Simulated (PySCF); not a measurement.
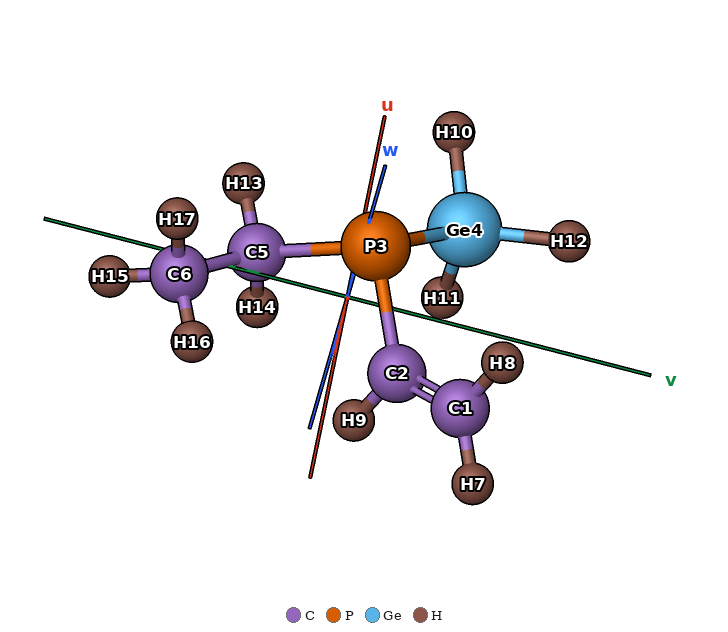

The lines u, v and w are the principal axes of the static dipole polarisability. The geometry was computed by an optimisation with GFN2-xTB. No frequency run is at hand to confirm it as a minimum. Computed with B3LYP/def2-SVPD (PySCF 2.14.0).

Along which axis is the molecule most polarisable, and along which least?

Most along u, least along w.

Give the three principal values.

u 126.5, v 119.9, w 90.1 bohr³; mean 112.2, anisotropy 33.6 bohr³.

The geometry is semi-empirical. Around Ge, P such bond lengths and angles can be off by a tenth of an ångström or more and by several degrees, and values that hang on the shape move with them.

Timing: the TDDFT B3LYP/def2-SVPD run behind this (17 atoms in its input) took 53 s of wall time on one thread of Arm Neoverse V1, with a peak memory of 0.93 GiB. The host was shared, so the time is rough.
